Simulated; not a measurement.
# linear Pt chain, moments started antiparallel under tension and compression

Aim: how do moment and conductance of the linear Pt chain, moments started antiparallel follow its length?

Calculated with an electronic-structure code; DFT PBE, plane waves, PAW; relaxation of a chain's period, in the first sound run; inputs show where later runs differ.

**1. Starting point**

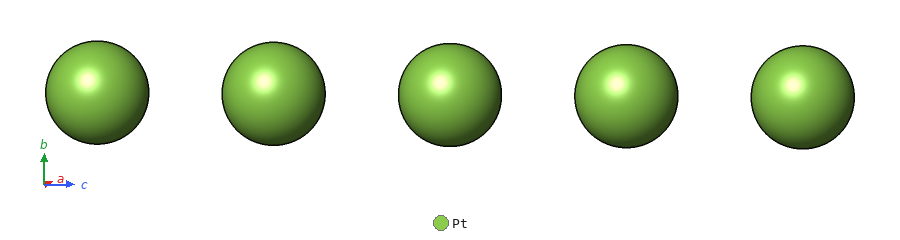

Start, viewed from the side, with the c axis across the page; platinum green. 1×1×2 cells are drawn. Some periodic images of atoms are drawn too.

The cell holds 2 atoms: 2 Pt. Cell: a = 7.500 Å, b = 7.500 Å, c = 5.168 Å, α = 90.0°, β = 90.0°, γ = 90.0°. Vacuum lies along a and b. The structure's axis is c.

**2. Relaxing the period**

Band widths follow the bond lengths, so the chain is relaxed first. The atoms and the third cell vector are free; the box across stays fixed as vacuum. Moments are seeded so that a magnetic state can form if it lies lower. A Fermi-Dirac smearing is set since the result may be a metal. The pressure printed is a third of the stress's trace over the whole box, vacuum included; only the stress along the axis is relaxed.

Input file input.yaml:

```yaml
crystal:
  lattice:
    - [7.5, 0.0, 0.0]
    - [0.0, 7.5, 0.0]
    - [0.0, 0.0, 5.168]
  atoms:
    - { symbol: Pt, position: [0.5, 0.5, 0.0], spin: 0.6 }
    - { symbol: Pt, position: [0.5, 0.5, 0.5], spin: -0.6 }
magnetization:
  spin_polarized: true
kpoints:
  mp_grid: { grid: [1, 1, 16] }
scf:
  occupations: { method: fermi_dirac, width: 0.05 }
hamiltonian:
  xc: pbe
relax:
  cell: { fix: [a, b, alpha, beta, gamma] }
  max_steps: 60
```

Command:

```sh
> dft run input.yaml --threads 4 --pin off --max-ram 8192MiB --backend cpu --events-out ev --progress --plain --runs-dir out
```

Numbers of over 12 decimals in the logs are rounded to 6 here.

The program printed:

```text
Engine: dft, x86_64-unknown-linux-gnu
Pseudopotentials: kind: paw
Pseudopotential: Pt, paw, valence charge 18, recommended cutoff 420 eV (normal), Pt.paw
Functional definition: PBE
  parameter kappa = 0.804
  parameter beta = 0.066725
  exchange = pbe_x(kappa = kappa, mu = beta*pi^2/3)
  correlation = pbe_c(beta = beta)
Crystal: 2 atoms, lattice volume = 290.700 Å³
Basis set: ecut = 420 eV, 5729 PW (Γ), exchange–correlation on 108×108×72 points (8 copies of the dense FFT grid, shifted against one another)
Bands: 23, of which v1, the nominal top of the filled ones, is band 18 counted from 1 (17 counted from 0)
Symmetry: 16 space group operations
Space group: P4/mmm (ITA 123), of the structure as read, at distance tolerance 6.6e-5 Å
Magnetic group: BNS 123.348 (UNI 1008), of the structure as read, at distance tolerance 6.6e-5 Å
k-points: 9 of 16
Non-local potential: Pt, projectors of the file, l = 0: 3, l = 1: 2, l = 2: 2, l = 3: 1
PAW form: soft (Blöchl's): semilocal exchange-correlation on the pseudo side does not see the compensation charge
PAW one-centre angular grid: Pt, 590 points (default); XC on 64 Gauss nodes
Initial density: superposition of atomic densities (neutral atoms: chi_scale 0, normalization atom)
Starting moments: Σ|m| = 1.2 μB on 2 of 2 sites
Starting magnetic order: antiferromagnet; a translation exchanges its spin sublattices: spin-degenerate at every k-point
Initial wavefunctions: pseudopotential atomic-orbital guess
Functional: x = pbe(κ = 0.804, μ = 0.219515), c = pbe(β = 0.066725)
iter 1 solved again at ethr=2.91e-3 eV; its pass at ethr=3.10e-3 eV (dr2=1.05e0 eV) is discarded
SCF iter   1: F=—  HF=-25039.587308 eV  |F-HF|=—  |Δ(HF+E_count)|=         —  Δρ=1.21e-2 (↑1.21e-2 ↓1.21e-2)  dr2=1.05e0  dr2_m=4.20e-2  M=0.000 μB ∫|m|=0.744 μB  β_m=0.30  ethr=2.91e-3  ⟨swp⟩=1.0  Hψ=1165  notcnv=0
Mixer restart at iter 1: flushing history
preconditioner: auto → LDOS  [metal: Δε(μ)=0.112 eV  Ē_g=4.787 eV  σ=0.050 eV  W_gap=0.45  n_scr=38 (ndim 8)  ℏωp=9.7 eV  f_vac=0.709  D(μ)=9.71/eV (n_scr^D=68)]
spin=Collinear: LDOS preconditioning applied to the charge; magnetization (m = ρ↑ − ρ↓) channel mixes plain (no charge-response kernel on spin).
SCF iter   2: F=—  HF=-25039.756335 eV  |F-HF|=—  |Δ(HF+E_count)|=   1.69e-1  Δρ=7.88e-3 (↑7.88e-3 ↓7.88e-3)  dr2=3.43e-1  dr2_m=3.13e-2  M=0.000 μB ∫|m|=0.675 μB  β_m=0.52  ethr=2.91e-3  ⟨swp⟩=2.0  Hψ=235  notcnv=0
SCF iter   3: F=—  HF=-25040.115552 eV  |F-HF|=—  |Δ(HF+E_count)|=   3.59e-1  Δρ=2.62e-3 (↑2.62e-3 ↓2.62e-3)  dr2=8.15e-3  dr2_m=1.24e-2  M=0.000 μB ∫|m|=0.461 μB  β_m=0.76  ethr=9.54e-4  ⟨swp⟩=2.3  Hψ=365  notcnv=0
SCF iter   4: F=—  HF=-25040.197014 eV  |F-HF|=—  |Δ(HF+E_count)|=         —  Δρ=1.79e-3 (↑1.79e-3 ↓1.79e-3)  dr2=1.13e-3  dr2_m=8.12e-3  M=0.000 μB ∫|m|=0.118 μB  β_m=0.76  ethr=2.26e-5  ⟨swp⟩=2.0  Hψ=456  notcnv=0
Mixer restart at iter 4: flushing history
SCF iter   5: F=—  HF=-25040.197211 eV  |F-HF|=—  |Δ(HF+E_count)|=   1.97e-4  Δρ=7.52e-4 (↑7.52e-4 ↓7.52e-4)  dr2=2.31e-4  dr2_m=1.45e-3  M=0.000 μB ∫|m|=0.066 μB  β_m=0.88  ethr=3.14e-6  ⟨swp⟩=2.0  Hψ=408  notcnv=0
SCF iter   6: F=—  HF=-25040.197829 eV  |F-HF|=—  |Δ(HF+E_count)|=   6.18e-4  Δρ=2.57e-4 (↑2.57e-4 ↓2.57e-4)  dr2=3.96e-4  dr2_m=7.02e-5  M=0.000 μB ∫|m|=0.022 μB  β_m=0.79  ethr=6.41e-7  ⟨swp⟩=2.0  Hψ=408  notcnv=0
SCF iter   7: F=—  HF=-25040.197742 eV  |F-HF|=—  |Δ(HF+E_count)|=   8.72e-5  Δρ=5.53e-5 (↑5.53e-5 ↓5.53e-5)  dr2=3.54e-7  dr2_m=7.89e-6  M=0.000 μB ∫|m|=0.010 μB  β_m=0.90  ethr=6.41e-7  ⟨swp⟩=2.1  Hψ=387  notcnv=0
SCF iter   8: F=—  HF=-25040.197668 eV  |F-HF|=—  |Δ(HF+E_count)|=   7.37e-5  Δρ=9.72e-6 (↑9.72e-6 ↓9.72e-6)  dr2=3.37e-7  dr2_m=7.97e-8  M=0.000 μB ∫|m|=0.000 μB  β_m=0.82  ethr=9.83e-10  ⟨swp⟩=3.0  Hψ=482  notcnv=0
SCF iter   9: F=—  HF=-25040.197668 eV  |F-HF|=—  |Δ(HF+E_count)|=   2.15e-8  Δρ=2.97e-6 (↑2.97e-6 ↓2.97e-6)  dr2=1.18e-8  dr2_m=1.30e-8  M=0.000 μB ∫|m|=0.000 μB  β_m=0.91  ethr=9.35e-10  ⟨swp⟩=2.3  Hψ=342  notcnv=0
SCF iter  10: F=—  HF=-25040.197668 eV  |F-HF|=—  |Δ(HF+E_count)|=   2.24e-8  Δρ=3.30e-7 (↑3.30e-7 ↓3.30e-7)  dr2=6.57e-10  dr2_m=7.68e-11  M=0.000 μB ∫|m|=0.000 μB  β_m=0.87  ethr=3.28e-11  ⟨swp⟩=2.0  Hψ=358  notcnv=0
SCF iter  11: F=-25040.197668 eV  HF=-25040.197668 eV  |F-HF|=2.18e-11  |Δ(HF+E_count)|=  4.37e-11  Δρ=7.18e-8 (↑7.18e-8 ↓7.18e-8)  dr2=5.06e-11  dr2_m=6.62e-12  M=0.000 μB ∫|m|=0.000 μB  ethr=1.83e-12  ⟨swp⟩=1.0  Hψ=536  notcnv=0
WARN: the starting moments were not kept: the SCF closed with an absolute magnetisation of 7.7e-6 μB, where they sum to 1.2 μB in size (2 sites). That is at most 0.1 of that sum. Measured as dr2_m measures the in/out step, that magnetisation stands 4.7e-12 eV from none, at or under the dr2_threshold of 1.0e-7 eV: it is no larger than a step whose dr2_m would equal this threshold. The system may hold no moment; this S [...]
SCF 1 converged in 11 iterations: F = -25040.197668 eV  dr2 = 5.06e-11
  greatest PAW one-centre occupation: 1.000 electrons in one spin orbital (limit 2), on the Pt atom at site 1 (counted from 0), in its partial waves of l = 0
relax step   1: F+E_penalty+E_count = -25040.19766806 eV  Δ(F+E_penalty+E_count) = +0.000e0 eV  max|allowed force component| = 0.000e0 eV/Å  Δτ_max = 0.0000 Å  P = -2.189 GPa  Ω = 290.700 Å³  fix = [a, b, alpha, beta, gamma]  reactions: a -0.102, b -0.102 GPa  (11 SCF iters, dr2 threshold 1.00e-7 eV, accepted)
Crystal: 2 atoms, lattice volume = 276.528 Å³
Basis set: ecut = 420 eV, 5409 PW (Γ), exchange–correlation on 108×108×72 points (8 copies of the dense FFT grid, shifted against one another)
Initial density: handed on by an earlier stage of this run
Starting moments: Σ|m| = 1.2 μB on 2 of 2 sites; this step starts from the density that it was given
Initial wavefunctions: those handed on with the density
iter 1 solved again at ethr=4.38e-5 eV; its pass at ethr=3.10e-3 eV (dr2=1.58e-2 eV) is discarded
SCF iter   1: F=—  HF=-25040.677008 eV  |F-HF|=—  |Δ(HF+E_count)|=         —  Δρ=1.38e-3 (↑1.38e-3 ↓1.38e-3)  dr2=1.05e-2  dr2_m=3.62e-4  M=0.000 μB ∫|m|=0.017 μB  β_m=0.30  ethr=4.38e-5  ⟨swp⟩=1.3  Hψ=1189  notcnv=0
preconditioner: auto → LDOS  [metal: Δε(μ)=0.069 eV  Ē_g=5.329 eV  σ=0.050 eV  W_gap=0.33  n_scr=38 (ndim 8)  ℏωp=10.0 eV  f_vac=0.710  D(μ)=4.33/eV (n_scr^D=22)]
spin=Collinear: LDOS preconditioning applied to the charge; magnetization (m = ρ↑ − ρ↓) channel mixes plain (no charge-response kernel on spin).
[...]
SCF iter   6: F=-25040.838371 eV  HF=-25040.838371 eV  |F-HF|=3.83e-9  |Δ(HF+E_count)|=   3.69e-8  Δρ=7.98e-7 (↑7.98e-7 ↓7.98e-7)  dr2=6.51e-9  dr2_m=1.88e-10  M=0.000 μB ∫|m|=0.000 μB  β_m=0.86  ethr=4.64e-11  ⟨swp⟩=2.0  Hψ=726  notcnv=0
SCF iter   7: F=-25040.838371 eV  HF=-25040.838371 eV  |F-HF|=9.79e-10  |Δ(HF+E_count)|=   7.60e-9  Δρ=3.18e-7 (↑3.18e-7 ↓3.18e-7)  dr2=1.12e-9  dr2_m=2.25e-11  M=0.000 μB ∫|m|=0.000 μB  ethr=1.81e-11  ⟨swp⟩=1.0  Hψ=637  notcnv=0
the starting moments were not kept: the SCF closed with an absolute magnetisation of 4.3e-6 μB, where they sum to 1.2 μB in size (2 sites). That is at most 0.1 of that sum. Measured as dr2_m measures the in/out step, that magnetisation stands 3.2e-12 eV from none, at or under the dr2_threshold of 2.0e-7 eV: it is no larger than a step whose dr2_m would equal this threshold.
SCF 3 converged in 7 iterations: F = -25040.838371 eV  dr2 = 1.12e-9
relax step   3: F+E_penalty+E_count = -25040.83837131 eV  Δ(F+E_penalty+E_count) = -1.634e-1 eV  max|allowed force component| = 0.000e0 eV/Å  Δτ_max = 0.0000 Å  P = +0.259 GPa  Ω = 262.357 Å³  energy of the carried Pulay correction = +3.050e-3 eV  fix = [a, b, alpha, beta, gamma]  reactions: a -0.103, b -0.103 GPa  (7 SCF iters, dr2 threshold 2.00e-7 eV, accepted)
[...]
relax step   4: F+E_penalty+E_count = -25040.84386190 eV  Δ(F+E_penalty+E_count) = -5.491e-3 eV  max|allowed force component| = 0.000e0 eV/Å  Δτ_max = 0.0000 Å  P = -0.165 GPa  Ω = 265.123 Å³  energy of the carried Pulay correction = +2.750e-3 eV  fix = [a, b, alpha, beta, gamma]  reactions: a -0.104, b -0.104 GPa  (6 SCF iters, dr2 threshold 2.00e-7 eV, accepted)
[...]
relax step   5: F+E_penalty+E_count = -25040.84452391 eV  Δ(F+E_penalty+E_count) = -6.620e-4 eV  max|allowed force component| = 0.000e0 eV/Å  Δτ_max = 0.0000 Å  P = -0.071 GPa  Ω = 264.479 Å³  energy of the carried Pulay correction = +2.820e-3 eV  fix = [a, b, alpha, beta, gamma]  reactions: a -0.104, b -0.104 GPa  (5 SCF iters, dr2 threshold 2.00e-7 eV, accepted)
Basis set: ecut = 420 eV, 5191 PW (Γ), exchange–correlation on 108×108×64 points (8 copies of the dense FFT grid, shifted against one another)
Initial wavefunctions: pseudopotential atomic-orbital guess (no wavefunctions were taken with the density)
iter 1 solved again at ethr=1.93e-7 eV; its pass at ethr=3.10e-3 eV (dr2=6.94e-5 eV) is discarded
SCF iter   1: F=—  HF=-25040.841541 eV  |F-HF|=—  |Δ(HF+E_count)|=         —  Δρ=9.84e-5 (↑9.84e-5 ↓9.84e-5)  dr2=1.78e-5  dr2_m=7.18e-11  M=0.000 μB ∫|m|=0.000 μB  β_m=0.65  ethr=1.93e-7  ⟨swp⟩=3.6  Hψ=1520  notcnv=0
preconditioner: auto → LDOS  [metal: Δε(μ)=0.084 eV  Ē_g=5.690 eV  σ=0.050 eV  W_gap=0.37  n_scr=10 (ndim 8)  ℏωp=10.2 eV  f_vac=0.711  D(μ)=3.10/eV (n_scr^D=10)]
spin=Collinear: LDOS preconditioning applied to the charge; magnetization (m = ρ↑ − ρ↓) channel mixes plain (no charge-response kernel on spin).
SCF iter   2: F=—  HF=-25040.841334 eV  |F-HF|=—  |Δ(HF+E_count)|=   2.07e-4  Δρ=3.22e-5 (↑3.22e-5 ↓3.22e-5)  dr2=1.77e-6  dr2_m=1.14e-11  M=0.000 μB ∫|m|=0.000 μB  β_m=0.58  ethr=4.94e-8  ⟨swp⟩=2.4  Hψ=372  notcnv=0
SCF iter   3: F=—  HF=-25040.841335 eV  |F-HF|=—  |Δ(HF+E_count)|=   1.32e-6  Δρ=7.20e-6 (↑7.20e-6 ↓7.20e-6)  dr2=1.10e-7  dr2_m=1.26e-12  M=0.000 μB ∫|m|=0.000 μB  β_m=0.77  ethr=4.92e-9  ⟨swp⟩=2.3  Hψ=321  notcnv=0
SCF iter   4: F=—  HF=-25040.841336 eV  |F-HF|=—  |Δ(HF+E_count)|=   3.83e-7  Δρ=5.37e-7 (↑5.37e-7 ↓5.37e-7)  dr2=1.44e-9  dr2_m=4.53e-14  M=0.000 μB ∫|m|=0.000 μB  β_m=0.86  ethr=3.06e-10  ⟨swp⟩=2.0  Hψ=298  notcnv=0
SCF iter   5: F=—  HF=-25040.841335 eV  |F-HF|=—  |Δ(HF+E_count)|=   1.54e-7  Δρ=1.24e-7 (↑1.24e-7 ↓1.24e-7)  dr2=5.77e-11  dr2_m=7.73e-15  M=0.000 μB ∫|m|=0.000 μB  β_m=0.80  ethr=4.00e-12  ⟨swp⟩=2.2  Hψ=340  notcnv=0
SCF iter   6: F=—  HF=-25040.841335 eV  |F-HF|=—  |Δ(HF+E_count)|=  6.18e-11  Δρ=1.96e-8 (↑1.96e-8 ↓1.96e-8)  dr2=1.85e-12  dr2_m=7.57e-16  M=0.000 μB ∫|m|=0.000 μB  β_m=0.86  ethr=1.00e-12  ⟨swp⟩=1.8  Hψ=214  notcnv=0
SCF iter   7: F=-25040.841335 eV  HF=-25040.841335 eV  |F-HF|=0.00e0  |Δ(HF+E_count)|=  7.28e-12  Δρ=3.87e-9 (↑3.87e-9 ↓3.87e-9)  dr2=1.12e-13  dr2_m=1.48e-17  M=0.000 μB ∫|m|=0.000 μB  ethr=1.00e-12  ⟨swp⟩=4.0  Hψ=854  notcnv=0
the starting moments were not kept: the SCF closed with an absolute magnetisation of 2.1e-9 μB, where they sum to 1.2 μB in size (2 sites). That is at most 0.1 of that sum. Measured as dr2_m measures the in/out step, that magnetisation stands 5.4e-19 eV from none, at or under the dr2_threshold of 2.0e-11 eV: it is no larger than a step whose dr2_m would equal this threshold.
SCF 6 converged in 7 iterations: F = -25040.841335 eV  dr2 = 1.12e-13
relax step   6: F+E_penalty+E_count = -25040.84133544 eV  Δ(F+E_penalty+E_count) = +3.188e-3 eV  max|allowed force component| = 0.000e0 eV/Å  Δτ_max = 0.0000 Å  P = -0.071 GPa  Ω = 264.479 Å³  fix = [a, b, alpha, beta, gamma]  reactions: a -0.102, b -0.102 GPa  stress off target by 8.04e-3 GPa on what of the cell is left free  SCF on the basis re-selected at this cell (its energy is not comparable with the rows above)  (7 SCF iters)
basis re-selected at this cell: Δ(F+E_penalty+E_count) = +3.188e-3 eV, ΔP = +0.000 GPa vs the last step (what re-selecting the basis moved, of the pressure what is left beyond the Pulay correction that the steps carried, after the strain that the cell walked since its last selection, with what the two solves' SCF thresholds leave and, on support functions, any second-order correction that the steps lacked; it is no measure of the basis error at this ecutwfc). The dense FFT grid was sized anew with the basis: this SCF ran on 54×54×32 points, the steps before it on 54×54×36, so part of this shift can come from that change (see relax.cell in the input reference). [rest of the remark cut]
SCF converged after 7 iterations
Magnetization: 0.0000 μB (18.0000 up, 18.0000 down)
Absolute magnetization: 0.0000 μB (∫|ρ↑−ρ↓|, with the PAW one-centre terms)
Spin contamination: 0.0000 ħ² per cell (⟨S²⟩ above its minimum at these occupations)
Per-site moments (μB) at R_I (Å): [(2.90337772371118e-10, 0.969756), (-2.90337772371118e-10, 0.969756)]
Free energy (F): -25040.841335 eV
Harris-Foulkes:  -25040.841335 eV  (|F-HF|=0.00e0)
Internal energy: -25040.816755 eV  (E = F + TS)
E sigma→0 (E₀):  -25040.829045 eV
Entropy (-TS):   -0.024580 eV (-12.290 meV/atom)
Fermi energy:    -2.797300 eV
--- Per-component energies (eV) ---
  E_band       = -1151.814627
  E_kinetic    = 1273.147134
  E_local      = -10815.049629  (includes V_loc(G=0)·N_el)
  E_nonlocal   = 403.683918
  E_hartree    = 4583.278676
  E_xc         = -518.021368
  E_vxc        = -597.545411  (∫ρ·V_xc dr)
  E_paw        = -18910.617608  (= ΣΔE_a)
  E_vpaw       = -582.608362  (= ΣTr[D̂ρ^β])
  E_aug_tail   = 0.000397  (compensation charges beyond the density's cutoff)
  E_ewald      = -1057.238275
  E_smearing   = -0.024580  (= −TS)
  E_closure    = -0.000000  (closes the sum)
  Σ components = -25040.841335   (vs F -25040.841335, Δ=0.00e0)
--- Forces (eV/Å), atoms counted from 1 ---
  atom   1  Pt     0.00000000     0.00000000     0.00000000
  atom   2  Pt    -0.00000000     0.00000000     0.00000000
  max |Σ_I F_I| component: 5.05e-29 eV/Å
--- Stress (GPa, compression-positive) ---
       -0.102380       0.000000       0.000000
        0.000000      -0.102380       0.000000
        0.000000       0.000000      -0.008036
  P = ⅓ Tr σ = -0.0709 GPa (-0.709 kbar)
--- Relaxed structure (5 steps of the walk, 5 accepted, 1 SCFs on fresh bases) ---
  F+E_penalty+E_count = -25040.84133544 eV   max|allowed force component| = 0.000e0 eV/Å   (the final SCF, on the basis selected at the relaxed cell)
  cell:  # Å, volume = 264.4789 Å³
    - [7.5, 0.0, 0.0]
    - [0.0, 7.5, 0.0]
    - [0.0, 0.0, 4.701846]
  atoms:
    - { symbol: Pt, position: [0.5, 0.5, 0.0] }
    - { symbol: Pt, position: [0.5, 0.5, 0.5] }
```

Elapsed: 16 s, on 4 threads of AMD EPYC 7R43, shared host; peak memory 0.64 GiB; 35 s of CPU time.

Step by step:

```
step  energy less that of the first step (eV)  largest force component (eV/Å)  pressure (GPa)  volume (Å³)
   1                                   0.0000                          0.0000           -2.19       290.70
   2                                  -0.4773                          0.0000           -1.42       276.53
   3                                  -0.6407                          0.0000            0.26       262.36
   4                                  -0.6462                          0.0000           -0.17       265.12
   5                                  -0.6469                          0.0000           -0.07       264.48
  6*                                  -0.6437                          0.0000           -0.07       264.48
```

Relaxation steps marked * repeat the geometry before them on a plane-wave basis chosen anew for their cell, so energy and pressure can jump there.

Forces are held to the 16 operations that the run works with; a distortion that breaks them can't arise in this run.

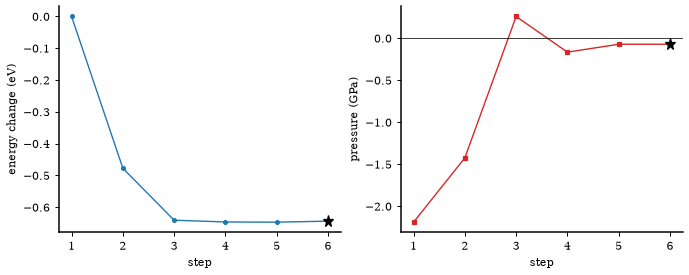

Energy and pressure along the relaxation. Stars mark steps on a basis chosen anew.

```
cell as run  before  after  change
      c (Å)   5.168  4.702  -9.0 %
```

The relaxed structure:

```cif
data_structure
_symmetry_space_group_name_H-M 'P 1'
_symmetry_Int_Tables_number 1
_cell_length_a 7.5000
_cell_length_b 7.5000
_cell_length_c 4.7018
_cell_angle_alpha 90.000
_cell_angle_beta 90.000
_cell_angle_gamma 90.000
_cell_volume 264.48
loop_
_atom_site_label
_atom_site_type_symbol
_atom_site_fract_x
_atom_site_fract_y
_atom_site_fract_z
_atom_site_occupancy
Pt1 Pt 0.50000 0.50000 0.00000 1
Pt2 Pt 0.50000 0.50000 0.50000 1
```

This step gave:

| Item | Value |
| --- | --- |
| energy at zero smearing | -25040.8290 eV |
| cell length along the wire | 4.702 Å |

The cell's length comes to 4.702 Å with no moment. The two atoms stand evenly on a line, so the true period is half of it.

(Continued in part 2 of 3.)

[Logs are printed without paths, hosts, clocks, repeated set-up lines and the standing remarks that a program may print on its own settings, such as how far it seeks lower states.]

[Hosts, paths, dates, database ids (printed as entryN), source tags and the programs' standing remarks are cut or masked in the printed files.]
